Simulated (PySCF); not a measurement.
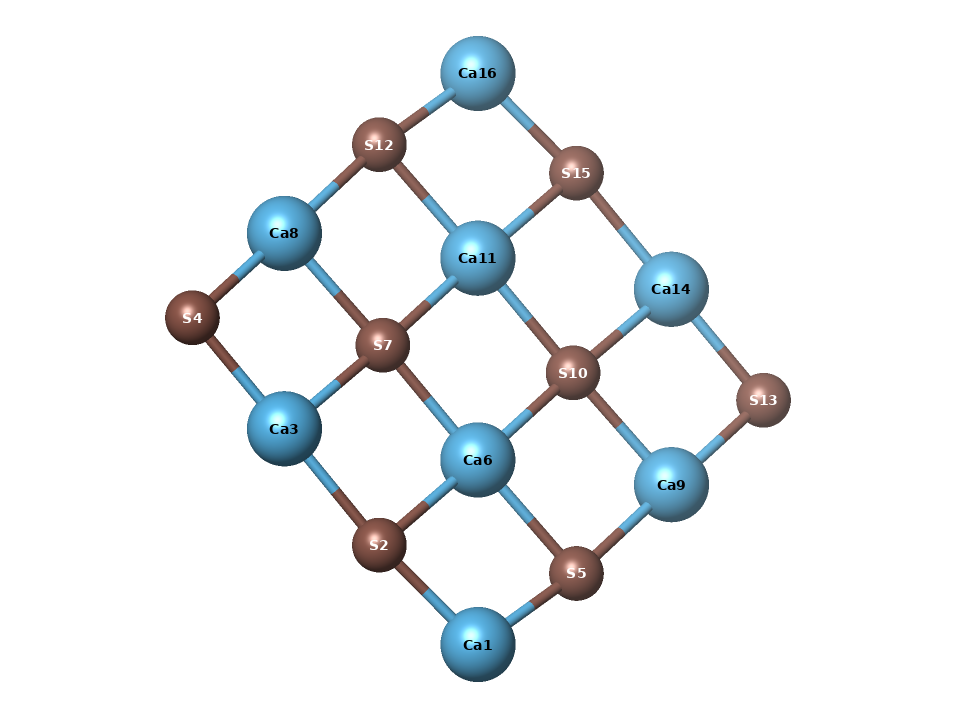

The computed structure is the end point of a GFN2-xTB optimisation. No frequency run is at hand to confirm it as a minimum. Properties computed with delta-SCF UKS SCAN, pcX-2 on the ionised atom, pcseg-1 elsewhere, spin-free X2C (atomic blocks) (PySCF 2.14.0).

Give the core-electron binding energies (to vacuum; p and d levels without spin–orbit splitting) of S2 1s, S2 2p.

| atom | level | binding energy (eV) |
| --- | --- | --- |
| S2 | 1s | 2473.5 |
| S2 | 2p | 166.2 |

The geometry is semi-empirical. Around Ca such bond lengths and angles can be off by a tenth of an ångström or more and by several degrees, and values that hang on the shape move with them.

The PySCF run behind this (16 atoms in its input) took 2.9 min on one thread of Arm Neoverse N1, with a peak memory of 0.57 GiB. The host was shared with other jobs.
